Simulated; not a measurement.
# Calculations on BiN

### Relaxation

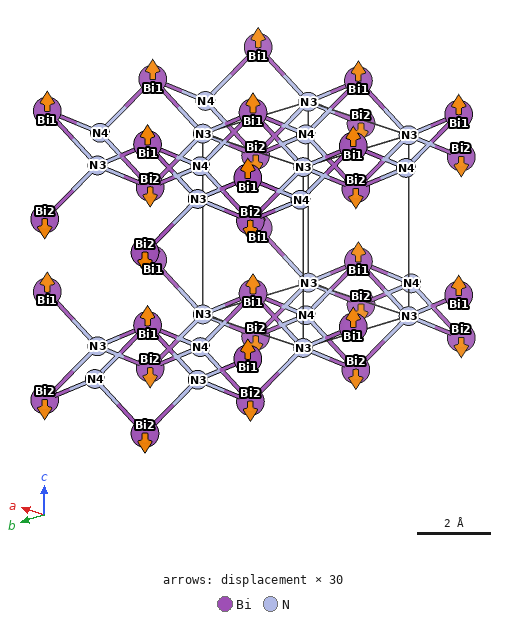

This is a relaxation of a crystal of BiN (built on the PbO type). The starting structure is drawn; orange arrows show the displacements (the part carried along by the change of the cell is left out), 30 times their true length.

Style: ball-and-stick. Shown: the cell of the calculation, repeated 1 × 2 × 1 with one cell outlined, from a free direction.

Case: volume × 0.980.

The calculation used an electronic-structure code, DFT PBE, scalar-relativistic, plane waves, PAW. (plane-wave cutoff 420 eV; k-point mesh 8 × 8 × 6; occupations gaussian; smearing width 0.05 eV; no spin polarisation; cell relaxed at fixed volume; force threshold 0.01 eV/Å; at most 40 steps)

Q: Atoms of which element are displaced furthest, and by how much?

A: Bismuth: up to 0.020 Å, against 0.000 Å for nitrogen.

Q: Describe the change and its energy.

A: The largest moves relative to the cell, 0.020 Å, are those of Bi1 and Bi2. Bi2 goes along −c. N stays in place. The drawn cell changes at constant volume: a = b 4.025 → 4.049 Å (+0.6 %), c 5.276 → 5.215 Å (−1.2 %). Some distances before and after: Bi1–N3 2.294 → 2.308 Å. The space group stays P4/nmm (No. 129). The energy falls by 2.0 meV per atom in 3 accepted moves (4 points after the start). Largest force component: 0.27 eV/Å at the start, 0.00038 eV/Å at the end. The pressure goes from 1.74 to 0.29 GPa. The SCF was repeated once at an unchanged geometry on a basis and grid sized afresh for the cell, which shifted the energy by less than 0.05 meV per atom at most.

Limits of the set-up: without a dispersion correction the spacing of layers or molecules that only dispersion holds together is unreliable.

### Relaxation

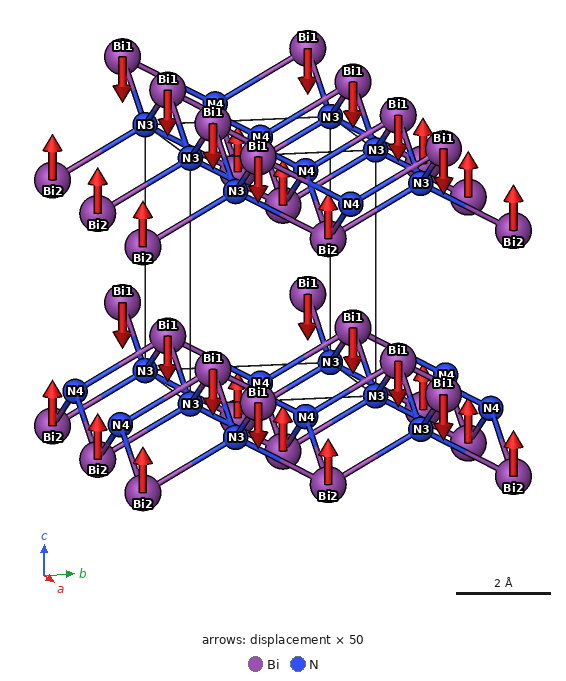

This is a relaxation of a crystal of BiN (built on the PbO type). The starting structure is drawn; red arrows show the displacements (the part carried along by the change of the cell is left out), magnified 50 times.

A ball-and-stick model of the cell of the calculation, repeated 2 × 1 × 1 with one cell outlined, seen slightly off an axis.

Case: volume × 1.020.

These are results of DFT PBE, scalar-relativistic, plane waves, PAW, not measurements.

Input file:
```yaml
crystal:
  lattice:
    - [4.0791423754, 0.0, 0.0]
    - [0.0, 4.0791423754, 0.0]
    - [0.0, 0.0, 5.34706848]
  atoms:
    - { symbol: Bi, position: [0.5, 0.0, 0.2086526736] }
    - { symbol: Bi, position: [0.0, 0.5, 0.7913473264] }
    - { symbol: "N", position: [0.0, 0.0, 0.0] }
    - { symbol: "N", position: [0.5, 0.5, 0.0] }
basis:
  ecutwfc: 420
  ecutrho_ratio: 4
kpoints:
  mp_grid: { grid: [8, 8, 6] }
hamiltonian:
  xc: pbe
scf:
  occupations: { method: gaussian, width: 0.05 }
output:
  forces: true
  stress: true
  eigenvalues: true
relax:
  f_tol: 0.01
  max_steps: 40
  cell: { stress_tol: 0.1, fix: [volume] }
```

Run as
```bash
dft run input.yaml --threads 2 --pin off --max-ram 2662MiB --backend cpu --events-out ev --progress --plain --runs-dir out
```

Question: Atoms of which element are displaced furthest, and by how much?

Answer: Bismuth: up to 0.020 Å, against 0.000 Å for nitrogen.

Question: Describe the change and its energy.

Answer: The largest moves relative to the cell, 0.020 Å, are those of Bi1 and Bi2. Bi2 goes along +c. N stays in place. The drawn cell changes at constant volume: a = b 4.079 → 4.056 Å (−0.6 %), c 5.347 → 5.410 Å (+1.2 %). Among the contacts that change: Bi1–N3 2.325 → 2.311 Å. The space group stays P4/nmm (No. 129). The energy falls by 1.9 meV per atom in 3 accepted moves (5 points after the start). The largest force component goes from 0.25 to 0.001 eV/Å. The pressure goes from −1.55 to −0.22 GPa. The line search rejected the trial step at point 1 of the run, counted from 0. The SCF was repeated once at an unchanged geometry on a basis and grid sized afresh for the cell, which shifted the energy by 0.1 meV per atom at most.

Limits of the set-up: without a dispersion correction the spacing of layers or molecules that only dispersion holds together is unreliable.

### A change

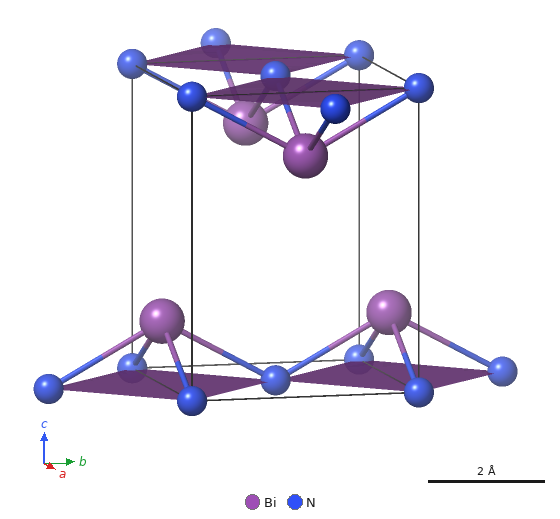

Reference structure: solid BiN (built on the PbO type). A polyhedral model of the cell of the calculation, seen slightly off an axis.

Level of theory: DFT PBE, scalar-relativistic, plane waves, PAW. Settings: plane-wave cutoff 420 eV; k-point mesh 8 × 8 × 6; occupations gaussian; smearing width 0.05 eV; no spin polarisation.

Now this is done to it. The cell is strained by +0.5 % along [0 1 −1], −1.0 % roughly along [3 1 0], −1.4 % along [1 −3 −2] (volume −2.0 %) and atoms are displaced by up to 0.27 Å (root mean square over those that move 0.22 Å) relative to the cell: Bi1 0.22 Å roughly along [3 −2 1], N3 0.27 Å along [−1 −1 0]. No relaxation follows.

The input:
```yaml
crystal:
  lattice:
    - [4.0091788845, 0.0040930716, 0.0013431219]
    - [0.0040930716, 4.0291723429, -0.0377342494]
    - [0.0017606065, -0.0494632443, 5.2925060356]
  atoms:
    - { symbol: Bi, position: [0.5453631274, -0.0303935461, 0.2177267649] }
    - { symbol: Bi, position: [0.0181345406, 0.5237048185, 0.7966776497] }
    - { symbol: "N", position: [-0.0502142308, -0.0449787179, 0.0034544822] }
    - { symbol: "N", position: [0.4867165628, 0.5516674456, -0.0178588968] }
basis:
  ecutwfc: 420
  ecutrho_ratio: 4
kpoints:
  mp_grid: { grid: [8, 8, 6] }
hamiltonian:
  xc: pbe
scf:
  occupations: { method: gaussian, width: 0.05 }
output:
  forces: true
  stress: true
  eigenvalues: true
```

Run as
```bash
dft run input.yaml --threads 2 --pin off --max-ram 2662MiB --backend cpu --events-out ev --progress --plain --runs-dir out
```

Question: What is the effect?

Answer: Energy change: +344 meV per atom. Pressure: 0.0 GPa before, 11.4 GPa after. The principal stresses (compression positive) are 19.3 GPa along [2 −1 −1], 15.6 GPa along [3 3 1], −0.7 GPa along [1 −2 2]. The largest force is 4.7 eV/Å, on N3, roughly along [1 1 0]. The forces mostly point back along the displacements (cosine −0.89). Among the bonded contacts that change: Bi–N 2.309 → 1.978 to 2.687 Å. The space group (tolerance 0.01 Å) goes from P4/nmm (No. 129) to P1 (No. 1).

The changed structure in the same view:

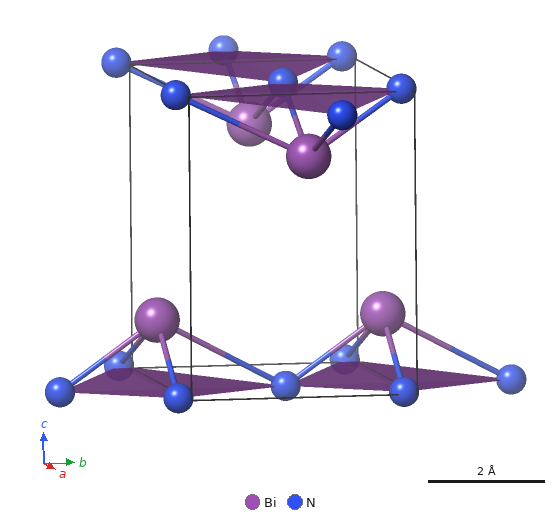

Limits of the set-up: without a dispersion correction the spacing of layers or molecules that only dispersion holds together is unreliable.

### Distortion

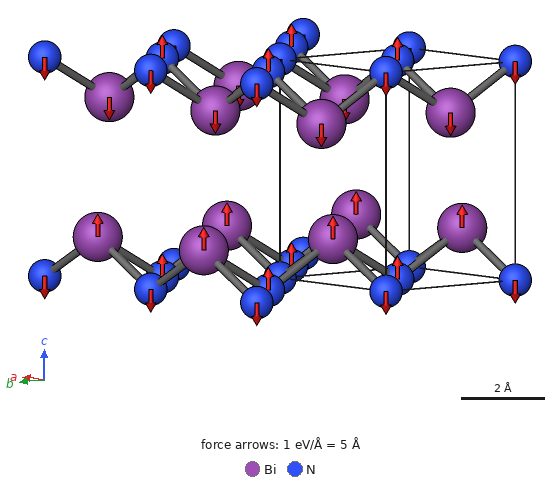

A changed version of solid BiN (built on the PbO type), with the computed forces as red arrows. Besides, the cell is strained by −1.0 % along a and none across it (volume −1.0 %). Style: ball-and-stick. Shown: the cell of the calculation, repeated 2 × 2 × 1 with one cell outlined, from a free direction.

Computed with DFT PBE, scalar-relativistic, plane waves, PAW. Set-up: plane-wave cutoff 420 eV; k-point mesh 8 × 8 × 6; occupations gaussian; smearing width 0.05 eV; no spin polarisation.

### Describe the distortion and the response.

The atoms keep their fractional coordinates. No relaxation follows. Among the bonded contacts that change: Bi–N 2.309 → 2.292 to 2.309 Å. The space group (tolerance 0.01 Å) goes from P4/nmm (No. 129) to Pmmn (No. 59). Energy change: +1.1 meV per atom. Pressure: 0.0 GPa before, 1.0 GPa after. The principal stresses (compression positive) are 1.6 GPa along a, 0.8 GPa along b, 0.5 GPa along c. The largest forces, 0.12 eV/Å, act on Bi and N.

Limits of the set-up: without a dispersion correction the spacing of layers or molecules that only dispersion holds together is unreliable.

Wall times with 4 atoms in the input: PBE single point (2 runs), 5.3 to 14 s each; PBE fixed-volume relaxation (2 runs), 16 to 20 s each; PBE cell relaxation, 33 s. They ran on 2 threads of Arm Neoverse V2. The times give a sense of scale, and aren't a controlled comparison. The hosts were shared with other jobs. The program was a development build.
